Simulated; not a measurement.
## Electronic structure of CClGaGe (charge +1, doublet) in real space

Input file:

```
crystal:
  periodic: [false, false, false]
  atoms:
    - symbol: C
      position_ang: [0.586727, 0.471554, 0.948680]
    - symbol: Cl
      position_ang: [1.159290, 2.013815, 0.666902]
    - symbol: Ga
      position_ang: [2.776358, -0.350762, 0.303975]
    - symbol: Ge
      position_ang: [-0.560458, -0.880422, 1.401322]
basis:
  gaussian:
    orbitals: def2-TZVPD
output: {forces: true, orbitals: {seedname: orbitals}}
hamiltonian:
  xc: pbe0
total_charge: 1
magnetization:
  spin_polarized: true
  initial_magnetization: 1
```

Command:

```sh
dft run input.yaml --threads 2 --pin off --max-ram 4350MiB --events-out events.jsonl --progress --plain --runs-dir runs
```

Geometry: r2SCAN-D4/def2-SVP.

Computed with an electronic-structure code, isolated molecule in a Gaussian basis; Kohn-Sham density functional theory, functional PBE0.

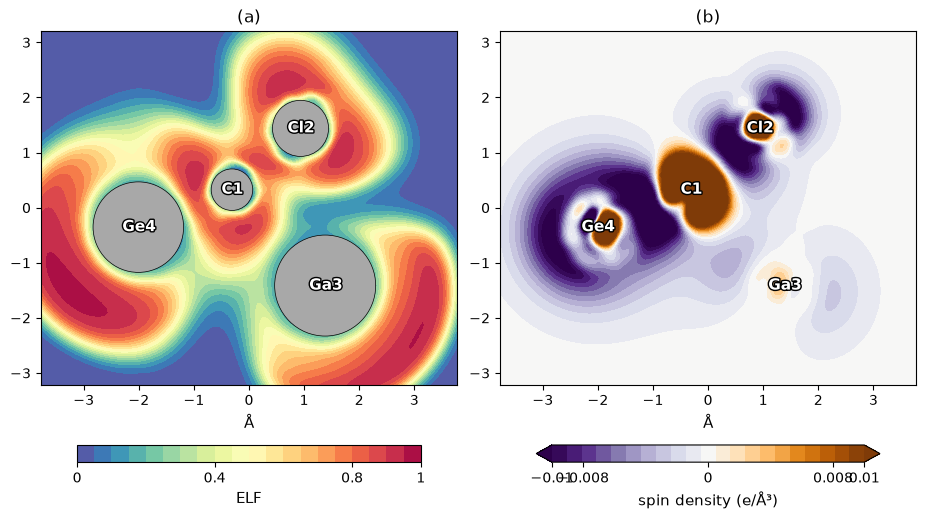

Figure 1. (a) electron localisation function; (b) spin density on the molecular plane. Grey discs cover the atomic cores in the ELF map.

What do the fields say about this system?

- The section cuts through C, Cl, Ga and Ge sites.
- C–Cl (1.67 Å): the ELF peaks at about 0.85 between the atoms: localised, covalent bonding.
- C–Ge (1.83 Å): the ELF peaks at about 0.85 in the valence shell of C, 0.7 Å from its nucleus, and is about 0.45 at the midpoint.
- C–Ga (2.43 Å): the ELF peaks at about 0.85 in the valence shell of C, 0.7 Å from its nucleus, and is about 0.40 at the midpoint.
- The ELF also peaks beside Cl2, away from the bonds: non-bonding electrons, paired or unpaired.
- The unpaired spin (1 electron) lies mostly on C1 (about 0.5), Ge4 (about 0.3) and Cl2 (about 0.2), in electrons by Hirshfeld's partition.

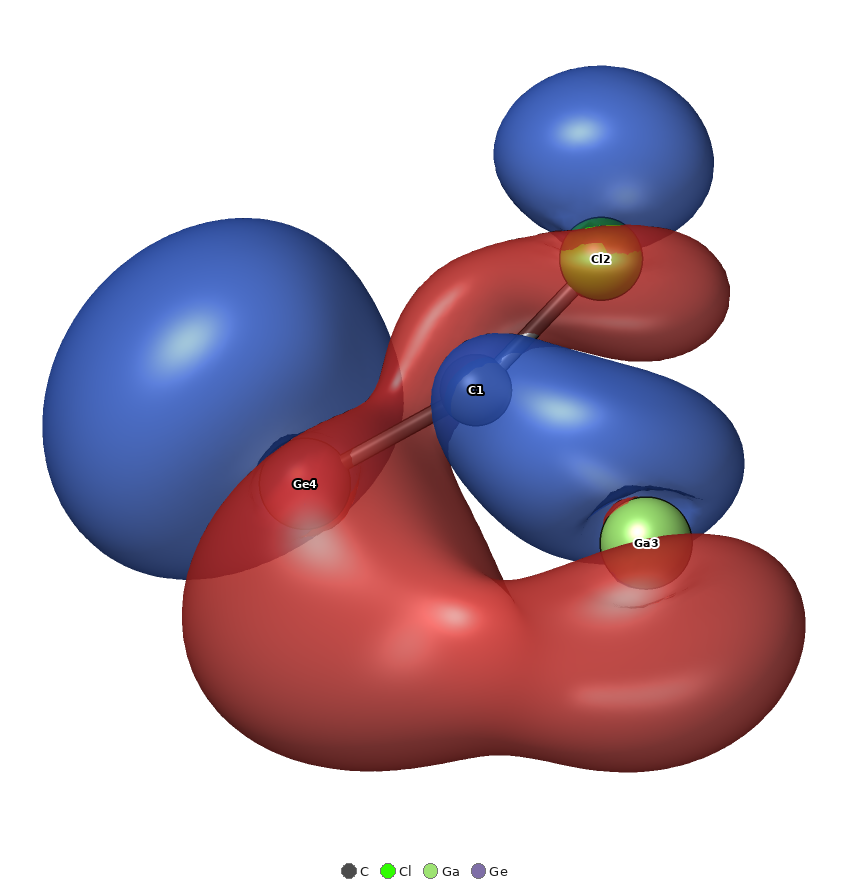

Figure 2. The LUMO (α) at ±0.05 Å⁻³ᐟ² (red and blue are the two phases), seen at a tilt.

Where does this orbital lie, and at what energy?

By Hirshfeld shares it lies mainly on Ge4 (about 60 %), Ga3 (about 15 %), C1 (about 15 %) and Cl2 (about 10 %); it is symmetric in the molecular plane (an in-plane orbital: σ, lone-pair or in-plane π type). Its energy is −7.17 eV.

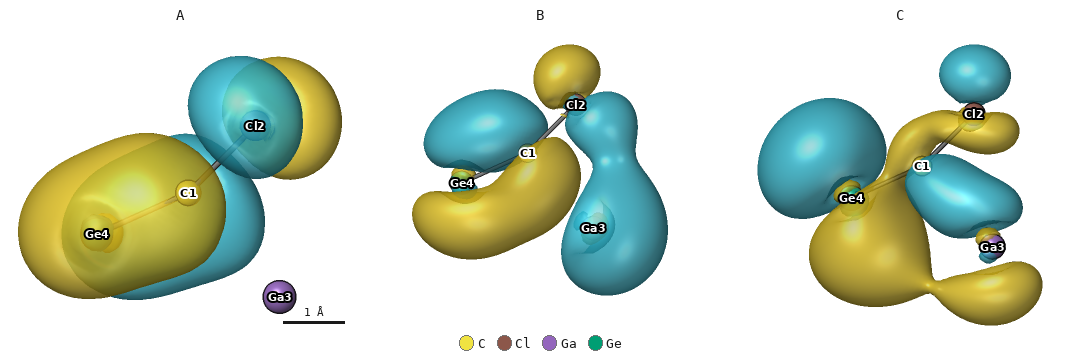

Figure 3. Three frontier orbitals at ±0.08 Å⁻³ᐟ² (yellow and cyan are the two phases), in no order.

Which picture is the HOMO−1, the HOMO and the LUMO? All are α orbitals.

A is the HOMO−1 (α) (−12.12 eV). Its weight (Hirshfeld) is mainly on C1 (about 40 %), Ge4 (about 30 %) and Cl2 (about 25 %); it changes sign across the molecular plane (π type); π-bonding across C1–Ge4; π-antibonding (a node) across C1–Cl2. B is the HOMO (α) (−11.61 eV). Its weight (Hirshfeld) is mainly on C1 (about 35 %), Ge4 (about 25 %), Ga3 (about 25 %) and Cl2 (about 15 %); it is symmetric in the molecular plane (an in-plane orbital: σ, lone-pair or in-plane π type). C is the LUMO (α) (−7.17 eV). It lies mainly on Ge4 (about 60 %), Ga3 (about 15 %), C1 (about 15 %) and Cl2 (about 10 %); it is symmetric in the molecular plane (an in-plane orbital: σ, lone-pair or in-plane π type).

What is the gap between the highest occupied and lowest empty α orbitals?

4.44 eV between the orbital energies.

Time and hardware: the run behind this (4 atoms in its input) took 36 s of wall time on 2 threads of Intel Xeon Platinum 8259CL (Skylake/Cascade Lake). The host was shared with other jobs. The program was a development build.
